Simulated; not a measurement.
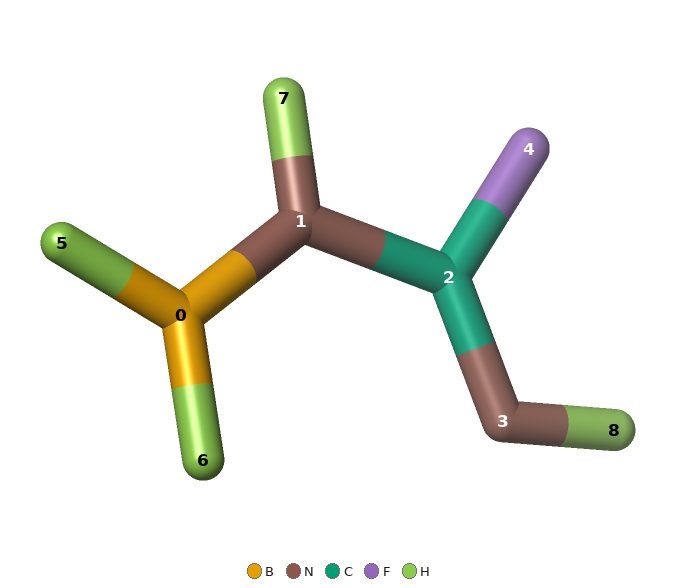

The structure as it stands in the input. Atoms are numbered from 0, in the order of the input.

Input:

```yaml
crystal:
  periodic: [false, false, false]
  atoms:
    - {symbol: B, position_ang: [-0.590083, 0.620061, -1.288299]}
    - {symbol: N, position_ang: [0.400552, -0.056798, -0.552793]}
    - {symbol: C, position_ang: [0.364006, -0.381940, 0.787260]}
    - {symbol: N, position_ang: [-0.550321, -0.129899, 1.593397]}
    - {symbol: F, position_ang: [1.499265, -1.035548, 1.115691]}
    - {symbol: H, position_ang: [-0.363930, 0.804935, -2.445405]}
    - {symbol: H, position_ang: [-1.585962, 0.971196, -0.745327]}
    - {symbol: H, position_ang: [1.249876, -0.361332, -1.003344]}
    - {symbol: H, position_ang: [-0.334805, -0.477075, 2.521620]}
basis:
  gaussian: {orbitals: "6-31G*"}
hamiltonian: {xc: {name: r2SCAN}, dispersion: rvv10}
md: {timestep: 0.5 fs, n_steps: 20, ensemble: nvt_langevin, temperature: 700, initial_velocities: maxwell_boltzmann, friction: 0.01, seed: 619}
```

It was started with:

```sh
dft run in.yaml --threads 2 --pin off --events-out ev --progress --plain --max-ram 4352MiB
```

Output (its end):

```
mean field -7469.55277463 eV, -274.5010014228 hartree, gradient 1.3e-5 eV, S^2 0.000000; 1 other end points of the search recorded, 0 dependent functions left out
the calculation of the forces begins
reference -7469.55278034 eV, -274.5010016326 hartree; 19, 19 occupied and 64, 64 virtual orbitals, 968 factors
md step    20: t =    10.00 fs  T =   266.0 K  F+E_penalty+E_count = -7469.55277463 eV  E_kin = 0.309455 eV  (51 SCF iters)
Total energy: -7469.55278034 eV, -274.5010016326 hartree
Atom 0 at    -0.602851     0.540589    -1.307748 Å, force     3.767050    -1.124571    -1.177716 eV/Å
Atom 1 at     0.483003    -0.015966    -0.565342 Å, force    -1.887243    -0.203386     0.531642 eV/Å
Atom 2 at     0.342722    -0.375590     0.769127 Å, force    -0.338182     0.799867     1.410312 eV/Å
Atom 3 at    -0.582929    -0.105617     1.631749 Å, force     1.685284    -1.234788    -1.143730 eV/Å
Atom 4 at     1.504342    -1.004546     1.116885 Å, force    -0.064319    -0.446398     0.238831 eV/Å
Atom 5 at    -0.371396     0.626045    -2.443755 Å, force    -0.191679     0.055563    -0.960766 eV/Å
Atom 6 at    -1.452565     0.896063    -0.759342 Å, force    -3.288775     1.346156     1.867835 eV/Å
Atom 7 at     1.164846    -0.594971    -1.017416 Å, force     0.679064     0.085728    -0.275102 eV/Å
Atom 8 at    -0.271656    -0.610853     2.493439 Å, force    -0.361200     0.721830    -0.491306 eV/Å
Dipole moment:     0.305185    -0.274207    -0.188753 e Å
```

The run converged.

Cost: the run behind this (9 atoms in its input) needed 93 s on 2 threads of Arm Neoverse V1. The host was shared, and the program was a development build.
